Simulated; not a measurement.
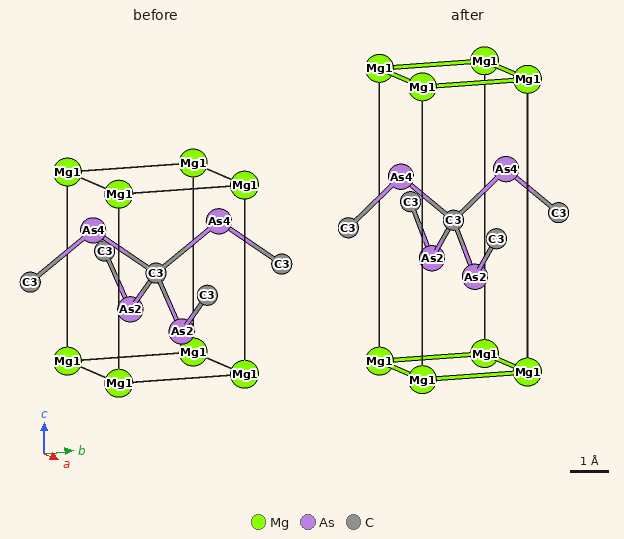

The structure of solid MgAs₂C (a generated structure, set up in P-4m2) before (left) and after (right) a relaxation, at one scale.

The picture is a ball-and-stick view of the cell of the calculation, seen slightly off an axis.

These are results of DFT, PBEsol, plane waves, PAW, not measurements.

Input file:
```yaml
crystal:
  lattice:
    - [3.6239384248, 0.0, 0.0]
    - [0.0, 3.6239384248, 0.0]
    - [0.0, 0.0, 5.1250228695]
  atoms:
    - { symbol: Mg, position: [0.0, 0.0, 0.0] }
    - { symbol: As, position: [0.0, 0.5, 0.25] }
    - { symbol: C, position: [0.5, 0.5, 0.5] }
    - { symbol: As, position: [0.5, 0.0, 0.75] }
kpoints:
  mp_grid: { grid: [6, 6, 4] }
hamiltonian:
  xc: pbesol
scf:
  occupations: { method: fermi_dirac, width: 0.03 }
relax:
  f_tol: 0.01
  cell: {}
  max_steps: 120
```

Launched with:
```bash
dft run input.yaml --threads 2 --pin off --max-ram 2211MiB --backend cpu --events-out ev --progress --plain --runs-dir out
```

> Summarise the run.

The largest moves relative to the cell, 0.70 Å, are those of As2 and As4. As4 goes along −c. C and Mg stay in place. The volume changes by +8.2 %, with a = b 3.624 → 3.030 Å (−16.4 %), c 5.125 → 7.935 Å (+54.8 %). Some distances before and after: Mg1–As2 2.219 → 3.084 Å, As2–As2 3.624 → 3.030 Å, Mg1–Mg1 3.624 → 3.030 Å, As2–C3 2.219 → 1.984 Å. Bond angles that change, for instance: C3–As2–C3 109.5° → 99.5°, As2–C3–As2 109.5° → 99.5°, As2–C3–As4 109.5° → 114.7°. The space group stays P-4m2 (No. 115). The energy falls by 2.894 eV per cell of the calculation in 25 accepted moves (30 points after the start). Largest force component: 5.3 eV/Å at the start, 0.0013 eV/Å at the end. The pressure goes from 15.09 to 0.00 GPa. The line search rejected the trial steps at points 20, 23 of the run. At 3 points the geometry stayed and the basis and grid were re-selected for the new cell (energy shift of 76.7 meV per cell of the calculation at most each time).

The PBEsol relaxation behind this (4 atoms in its input) took 80 s on 2 threads of Arm Neoverse V1, with a peak memory of 0.39 GiB. The host was shared, so the time is rough. The program was a development build.
